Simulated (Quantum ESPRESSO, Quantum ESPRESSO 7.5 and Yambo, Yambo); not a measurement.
**Excitons of SnS (puckered monolayer (GeS type)): kernels and approximations**

Aim: follow the lowest exciton of SnS (puckered monolayer (GeS type)) as the mesh is refined.

Method: PBE and many-body steps on it, plane waves, in Quantum ESPRESSO 7.5 and Yambo 5.3.0.

**1. The starting structure**

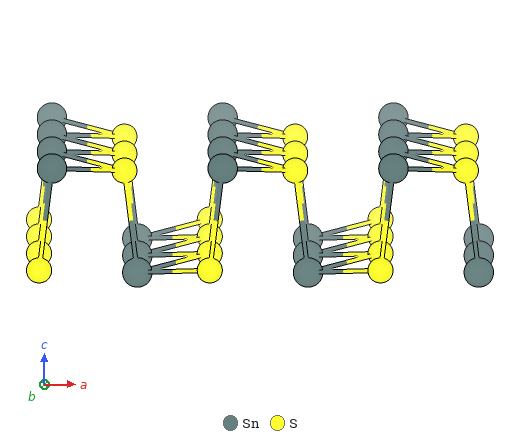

The starting structure, seen nearly edge on (tin teal, sulfur yellow). 3×3×1 cells are drawn. Some periodic images of atoms are drawn too.

The cell holds 4 atoms: 2 Sn and 2 S. Cell: a = 4.294 Å, b = 4.084 Å, c = 14.000 Å, α = 90.0°, β = 90.0°, γ = 90.0°. Vacuum lies along c.

The structure was relaxed with PBE. The runs that relaxed it are not among those shown.

**2. Empty states on the mesh, 6×6×1 mesh, 97 bands**

This step: Quantum ESPRESSO 7.5; DFT, PBE, plane waves, norm-conserving pseudopotentials.

The sums over transitions need many empty states on a uniform mesh; this step solves for them.

Contents of pw.in:

```
&control
  calculation = 'nscf'
  prefix = 'x'
  outdir = 'o'
  pseudo_dir = 'pseudo'
/
&system
  ibrav = 0
  nat = 4
  ntyp = 2
  ecutwfc = 84.0
  nbnd = 97
  force_symmorphic = .true.
/
&electrons
  conv_thr = 1e-9
  electron_maxstep = 80
  diago_full_acc = .true.
  diago_thr_init = 5e-6
/
ATOMIC_SPECIES
  Sn 118.71 Sn.upf
  S 32.06 S.upf
CELL_PARAMETERS angstrom
  4.2937691730 0.0000000000 0.0000000000
  0.0000000000 4.0838561700 0.0000000000
  0.0000000000 0.0000000000 14.0000000000
ATOMIC_POSITIONS crystal
  Sn 0.0878374001 0.0000000000 0.6015523674
  S 0.5121625999 0.5000000000 0.5825085427
  Sn 0.5878374001 0.5000000000 0.3984506735
  S 0.0121625999 0.0000000000 0.4174944982
K_POINTS automatic
  6 6 1 0 0 0
```

Started as:

```
$ OMP_NUM_THREADS=1 mpirun -n 4 pw.x -nk 4 -in pw.in > pw.out
```

Log:

```text
Program PWSCF v.7.5 starts

     This program is part of the open-source Quantum ESPRESSO suite
     for quantum simulation of materials; please cite
         "P. Giannozzi et al., J. Phys.:Condens. Matter 21 395502 (2009);
         "P. Giannozzi et al., J. Phys.:Condens. Matter 29 465901 (2017);
         "P. Giannozzi et al., J. Chem. Phys. 152 154105 (2020);
     in publications or presentations arising from this work. More details at

     Atomic positions and unit cell read from directory:
     o/x.save/

     Message from routine setup:
[...]
-128.1788-128.1787 -83.9720 -83.9719 -83.9699 -83.9699 -83.9096 -83.9095
[...]
21.1752  21.6495  21.8891  22.0085  22.2959  22.6465  22.6809  22.8323
    22.9232  23.2130  23.5583  23.6365  23.7185  24.2198  24.7347  24.7462
    25.1570

          k = 0.0000-0.5257 0.0000 ( 21534 PWs)   bands (ev):

     [... further k-points ...]

     highest occupied, lowest unoccupied level (ev):     0.7166    2.5521

     XML data file, pseudopotentials, collected wavefunctions

=------------------------------------------------------------------------------=
   JOB DONE.
=------------------------------------------------------------------------------=
```

Wall time 60 s (4 MPI ranks of Arm Neoverse V2, shared host); peak memory 1.1 GiB; 4 min of CPU time.

Numbers from this step:

```yaml
gap: 1.836 eV
k_of_the_valence_top: 0.3333, 0, 0
k_of_the_conduction_bottom: 0, 0, 0
least_direct_gap: 1.902 eV
k_points_computed: 16
lowest_point_of_the_top_converged_band_above_the_valence_top: 23.67 eV
```

On this mesh the gap is 1.836 eV.

The density comes from a self-consistent run that is not shown.

**3. Conversion and set-up**

This step: Yambo 5.3.0; conversion and set-up on PBE, plane waves, norm-conserving pseudopotentials.

The states are converted to the many-body program's format and the q mesh is built.

Started as:

```
$ (cd o/x.save; p2y > p2y.log; mv SAVE ../..); yambo > setup.log
```

Log:

```text
 Yambo, version 5.3.0

 [02] CORE Variables Setup
 =========================

  [02.01] Unit cells
  ==================

  Cell kind             :  Unknown
  Atoms in the cell     :  Sn  S
  number of Sn atoms    :  2
  number of S  atoms    :  2

  List of atomic masses
  Mass of Sn    :  118.7100
  Mass of S     :  32.06000

  List of atomic coordinates    : [cc]
  Sn1       :   0.71272   0.00000  15.91477  order 1
  Sn2       :   4.76974   3.85868  10.54148  order 3
  S1       :   4.15571   3.85868  15.41094  order 2
  S2       :   0.09869   0.00000  11.04530  order 4

[...]
K/Q-points units:
 rlu = crystal or reduced units; cc = cartesian coordinates; iku = interal k-units

 Q [ 1]         [rlu]:  0.000000  0.000000  0.000000
 Q [ 2]         [rlu]:  0.000000  0.166667  0.000000
 Q [ 3]         [rlu]:  0.000000  0.333333  0.000000
[...]
Q [ 8]         [rlu]:  0.166667 -0.500000  0.000000
 Q [ 9]         [rlu]:  0.333333  0.000000  0.000000
 Q [10]         [rlu]:  0.333333  0.166667  0.000000
     [... 4 further rows ...]
 Q [15]         [rlu]: -0.500000  0.333333  0.000000
 Q [16]         [rlu]: -0.500000 -0.500000  0.000000

  [03.01] X indexes
  =================

   [03.01.01] Sigma indexes
   ========================

 [06] Game Over & Game summary
```

**4. Screening and self-energy, 6×6×1 mesh, 97 bands, screening to 88.4 eV**

Now the one-shot GW correction: screening in the RPA, then the self-energy of the levels asked for.

This step: G0W0 on PBE, plane waves, norm-conserving pseudopotentials.

Contents of gw1.in:

```
HF_and_locXC
gw0
dyson
ppa
em1d
rim_cut
rim_w
RandQpts= 3000000
RandGvec= 100 RL
CUTGeo= "slab z"
RandGvecW= 9 RL
EXXRLvcs= 84 Ry
VXCRLvcs= 336 Ry
Chimod= "HARTREE"
% BndsRnXp
 1 | 97 |
%
NGsBlkXp= 6.5 Ry
% LongDrXp
 1 | 1 | 0 |
%
% GbndRnge
 1 | 97 |
%
DysSolver= "n"
ExtendOut
PPAPntXp= 27.21138 eV
% QPkrange
 9 | 9 | 27 | 30 |
 1 | 1 | 27 | 30 |
%
```

Started as:

```
$ OMP_NUM_THREADS=2 mpirun -n 2 yambo -F gw1.in -J gw1 -C gw1 > gw1.log
```

Log:

```text
 Yambo, version 5.3.0

 [02] CORE Variables Setup
 =========================

  [... cell, symmetries and grids as in the set-up ...]

  [02.05] Energies & Occupations
  ==============================

  [X] === General ===
  [X] Electronic Temperature                        :  0.000000  0.000000 [eV K]
  [X] Bosonic    Temperature                        :  0.000000  0.000000 [eV K]
  [X] Finite Temperature mode                       : no
  [X] El. density                                   :  0.22811E+24 [cm-3]
[...]
QP @ state[ 1 ] b range                          :  27  30
  QP @ state[ 2 ] K range                          :   9   9
  QP @ state[ 2 ] b range                          :  27  30
  GF energies kind                                 : Perdew, Burke & Ernzerhof(X)+Perdew, Burke & Ernzerhof(C)
  GF WF`s kind                                     : Perdew, Burke & Ernzerhof(X)+Perdew, Burke & Ernzerhof(C)
  Xs energies kind                                 : Perdew, Burke & Ernzerhof(X)+Perdew, Burke & Ernzerhof(C)
  Xs WF`s kind                                     : Perdew, Burke & Ernzerhof(X)+Perdew, Burke & Ernzerhof(C)

 [14] Game Over & Game summary
```

This step gave:

* G0W0 gap on the points computed: 2.635 eV
* starting gap on the mesh: 1.836 eV
* k of the valence top: 0.3333, 0, 0
* k of the conduction bottom: 0, 0, 0
* least direct G0W0 gap on the computed points: 2.832 eV

The gap on the mesh goes from 1.84 eV to 2.63 eV, a correction of +0.80 eV.

The gap opens by 0.799 eV; the next steps shift the empty bands rigidly by 0.930 eV, the correction at the start's least direct gap.

**5. Empty states on the mesh, 6×6×1 mesh, 57 bands**

This step: Quantum ESPRESSO 7.5; DFT, PBE, plane waves, norm-conserving pseudopotentials.

Edit pw.in of step 2 so:

```diff
@@ -11,3 +11,3 @@
   ecutwfc = 84.0
-  nbnd = 97
+  nbnd = 57
   force_symmorphic = .true.
```

Started as:

```
$ OMP_NUM_THREADS=1 mpirun -n 4 pw.x -nk 4 -in pw.in > pw.out
```

Log:

```text
[banner, memory and clock lines left out]
Program PWSCF v.7.5 starts

     Atomic positions and unit cell read from directory:
     o/x.save/

     Message from routine setup:
     using ibrav=0 with symmetry is DISCOURAGED, use correct ibrav instead

     G-vector sticks info

     bravais-lattice index     =            0
     lattice parameter (alat)  =       8.1140  a.u.
     unit-cell volume          =    1656.6615 (a.u.)^3
     number of atoms/cell      =            4
     number of atomic types    =            2
     number of electrons       =        56.00
[...]
-128.1788-128.1787 -83.9720 -83.9719 -83.9699 -83.9699 -83.9096 -83.9095
[...]
14.1424

          k = 0.0000 0.3505 0.0000 ( 21546 PWs)   bands (ev):

  -128.1788-128.1787 -83.9720 -83.9719 -83.9699 -83.9699 -83.9096 -83.9095
[...]
9.2650   9.3930   9.8618  11.0521  11.1985  11.5009  12.0364  12.1287
    12.2634  13.0449  13.5879  13.8389  14.3571  14.4398  14.7128  14.7849
    14.9396

          k = 0.0000-0.5257 0.0000 ( 21534 PWs)   bands (ev):

     [... further k-points ...]

     highest occupied, lowest unoccupied level (ev):     0.7166    2.5521

     XML data file, pseudopotentials, collected wavefunctions
```

Run time: 26 s. Hardware: 4 MPI ranks; peak memory 0.83 GiB; 1.7 min of CPU time.

This step gave:

```yaml
gap: 1.836 eV
k_of_the_valence_top: 0.3333, 0, 0
k_of_the_conduction_bottom: 0, 0, 0
least_direct_gap: 1.902 eV
k_points_computed: 16
lowest_point_of_the_top_converged_band_above_the_valence_top: 13.43 eV
```

On this mesh the gap is 1.836 eV.

**6. Conversion and set-up**

This step: Yambo 5.3.0; conversion and set-up on PBE, plane waves, norm-conserving pseudopotentials.

Started as:

```
$ (cd o/x.save; p2y > p2y.log; mv SAVE ../..); yambo > setup.log
```

Log:

```text
 Yambo, version 5.3.0

 [02] CORE Variables Setup
 =========================

  [02.01] Unit cells
  ==================

  Cell kind             :  Unknown
  Atoms in the cell     :  Sn  S
  number of Sn atoms    :  2
  number of S  atoms    :  2

  List of atomic masses
  Mass of Sn    :  118.7100
  Mass of S     :  32.06000

  List of atomic coordinates    : [cc]
  Sn1       :   0.71272   0.00000  15.91477  order 1
  Sn2       :   4.76974   3.85868  10.54148  order 3
  S1       :   4.15571   3.85868  15.41094  order 2
  S2       :   0.09869   0.00000  11.04530  order 4

[...]
K/Q-points units:
 rlu = crystal or reduced units; cc = cartesian coordinates; iku = interal k-units

 Q [ 1]         [rlu]:  0.000000  0.000000  0.000000
 Q [ 2]         [rlu]:  0.000000  0.166667  0.000000
 Q [ 3]         [rlu]:  0.000000  0.333333  0.000000
[...]
Q [ 8]         [rlu]:  0.166667 -0.500000  0.000000
 Q [ 9]         [rlu]:  0.333333  0.000000  0.000000
 Q [10]         [rlu]:  0.333333  0.166667  0.000000
     [... 4 further rows ...]
 Q [15]         [rlu]: -0.500000  0.333333  0.000000
 Q [16]         [rlu]: -0.500000 -0.500000  0.000000

  [03.01] X indexes
  =================

   [03.01.01] Sigma indexes
   ========================

 [06] Game Over & Game summary
```

(Part 1 of 5 ends here.)

[Paths, hosts, dates, memory and timing lines, banners, echoed tables and standing remarks are left out of the program output.]

[Logs are printed without paths, hosts, clocks, repeated set-up lines and the standing remarks that a program may print on its own settings, such as how far it seeks lower states.]

[Runs of the session that timed out or met a known fault of the program may be left out.]

[Hosts, paths, dates, database ids (printed as entryN), source tags and the programs' standing remarks are cut or masked in the printed files.]
